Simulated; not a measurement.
CdHgSeBr

```yaml
crystal:
  lattice:
    - [9.24571, 0.00000, 0.00000]
    - [0.00000, 18.85948, 0.00000]
    - [0.00000, 0.00000, 4.73392]
  atoms:
    - { symbol: Hg, position: [0.23820, 0.50000, 0.50000] }
    - { symbol: Hg, position: [0.73820, 0.00000, 0.50000] }
    - { symbol: Hg, position: [0.26180, 0.00000, 0.50000] }
    - { symbol: Hg, position: [0.76180, 0.50000, 0.50000] }
    - { symbol: Hg, position: [0.00000, 0.85290, 0.50000] }
    - { symbol: Hg, position: [0.50000, 0.35290, 0.50000] }
    - { symbol: Hg, position: [0.00000, 0.14710, 0.50000] }
    - { symbol: Hg, position: [0.50000, 0.64710, 0.50000] }
    - { symbol: Cd, position: [0.21330, 0.36030, 0.00000] }
    - { symbol: Cd, position: [0.71330, 0.86030, 0.00000] }
    - { symbol: Cd, position: [0.28670, 0.13970, 0.00000] }
    - { symbol: Cd, position: [0.78670, 0.63970, 0.00000] }
    - { symbol: Cd, position: [0.21330, 0.63970, 0.00000] }
    - { symbol: Cd, position: [0.71330, 0.13970, 0.00000] }
    - { symbol: Cd, position: [0.28670, 0.86030, 0.00000] }
    - { symbol: Cd, position: [0.78670, 0.36030, 0.00000] }
    - { symbol: Br, position: [0.00000, 0.75250, 0.00000] }
    - { symbol: Br, position: [0.50000, 0.25250, 0.00000] }
    - { symbol: Br, position: [0.00000, 0.24750, 0.00000] }
    - { symbol: Br, position: [0.50000, 0.74750, 0.00000] }
    - { symbol: Br, position: [0.00000, 0.50000, 0.00000] }
    - { symbol: Br, position: [0.50000, 0.00000, 0.00000] }
    - { symbol: Br, position: [0.00000, 0.00000, 0.00000] }
    - { symbol: Br, position: [0.50000, 0.50000, 0.00000] }
    - { symbol: Se, position: [0.23710, 0.37070, 0.50000] }
    - { symbol: Se, position: [0.73710, 0.87070, 0.50000] }
    - { symbol: Se, position: [0.26290, 0.12930, 0.50000] }
    - { symbol: Se, position: [0.76290, 0.62930, 0.50000] }
    - { symbol: Se, position: [0.23710, 0.62930, 0.50000] }
    - { symbol: Se, position: [0.73710, 0.12930, 0.50000] }
    - { symbol: Se, position: [0.26290, 0.87070, 0.50000] }
    - { symbol: Se, position: [0.76290, 0.37070, 0.50000] }
```

Space group Cmmm; built by placing these elements on a known structure type; not relaxed (largest force 1.2 eV/Å); computed pressure about 14 GPa in this cell.

All numbers below come from DFT, PAW plane waves, PBE.

Core electrons are frozen (PAW), and the valence fields are smoothed inside the atomic spheres.

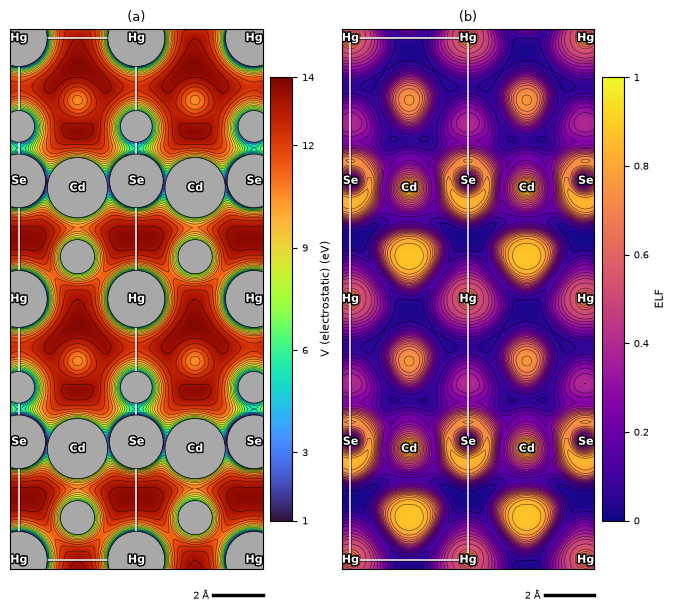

Figure 1. (a) electrostatic potential (local pseudopotential plus Hartree) felt by an electron; (b) electron localisation function on the (110) plane of the conventional cell. Grey discs cover the atomic cores in the potential map.

Question: Interpret the plot.

Answer: The section cuts through Hg, Cd and Se sites.
Atoms just off the plane (Br, 0.8 Å away) can leave unmarked features too.
Cd–Se (2.39 Å): the ELF is about 0.35 at the midpoint.
The features right at Hg and Cd lie inside the PAW spheres, where the map follows smoothed inner orbitals and isn't to be read closely.
Outside the cores the potential energy rises away from the atoms and is highest about 1.9 Å from the nearest atoms; its zero is arbitrary.

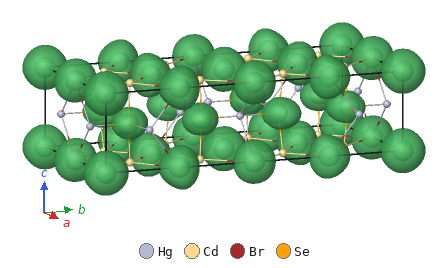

Figure 2. Isosurface of the ELF at 0.7 (green), seen slightly off an axis. Core shells are left out. Sticks mark near contacts.

Question: Describe the localisation domains.

Answer: The ELF exceeds this value in eight regions wrapped around Br (the valence shell of each) and eight regions wrapped around Se (the valence shell of each), counted in one cell of 32 atoms. Any copies at cell faces, edges or corners count once. Profiles from the grid: Hg–Se (2.44 Å): the ELF is about 0.40 at the midpoint and 0.30 at its lowest between the atoms.

Question: Metal or insulator at this level of theory?

Answer: It is gapless in this calculation (a metal or semimetal).

Run time: the run behind this (16 atoms in its input) took 85 s on one thread (processor not recorded). The program was a development build.
